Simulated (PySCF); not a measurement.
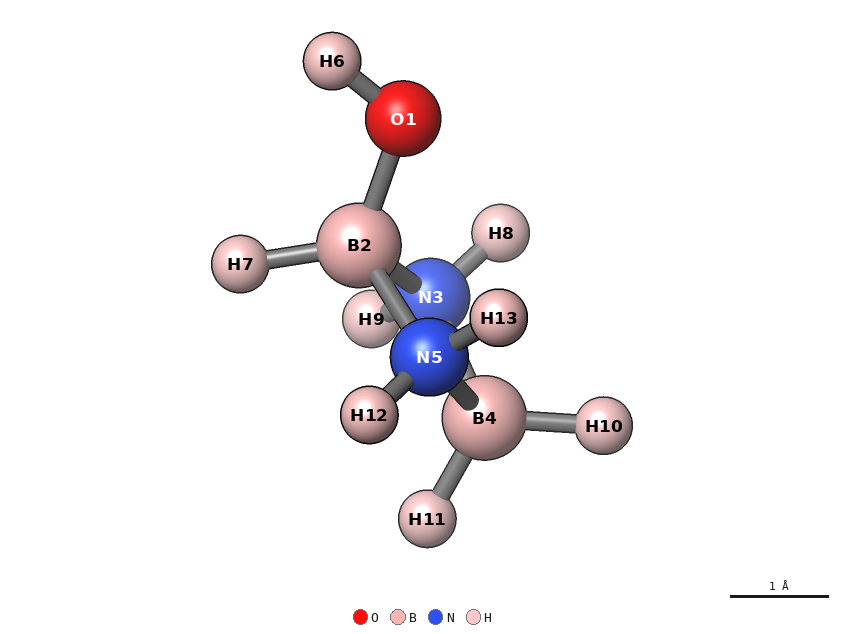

Orthographic view. Distant atoms are faded towards the background colour. The geometry was computed by an optimisation with PBE0-D3(BJ)/def2-SVP. No frequency run is at hand to confirm it as a minimum.

Give the geometry as a Z-matrix, atoms in numerical order, with these reference atoms: 2 to 1; 3 to 2, 1; 4 to 3, 2, 1; 5 to 4, 3, 2; 6 to 1, 2, 3; 7 to 2, 1, 6; 8 to 3, 4, 5; 9 to 3, 8, 2; 10 to 4, 5, 2; 11 to 4, 10, 3; 12 to 5, 4, 11; 13 to 5, 12, 4.

```
O  
B    1   1.416
N    2   1.605   1   111.1
B    3   1.594   2    88.3   1   120.6
N    4   1.594   3    91.9   2    -7.0
H    1   0.958   2   112.1   3   134.4
H    2   1.225   1   117.9   6     4.4
H    3   1.018   4   115.0   5   105.7
H    3   1.016   8   108.6   2   128.7
H    4   1.219   5   112.8   2   122.7
H    4   1.218  10   114.8   3   128.8
H    5   1.015   4   116.8  11    11.9
H    5   1.018  12   108.7   4  -131.8
```

Time and hardware: the PBE0-D3(BJ)/def2-SVP geometry optimisation behind this (13 atoms in its input) needed 25 s (wall time) on one thread of Arm Neoverse V2, with a peak memory of 0.45 GiB. The host was shared with other jobs, which can slow a run.
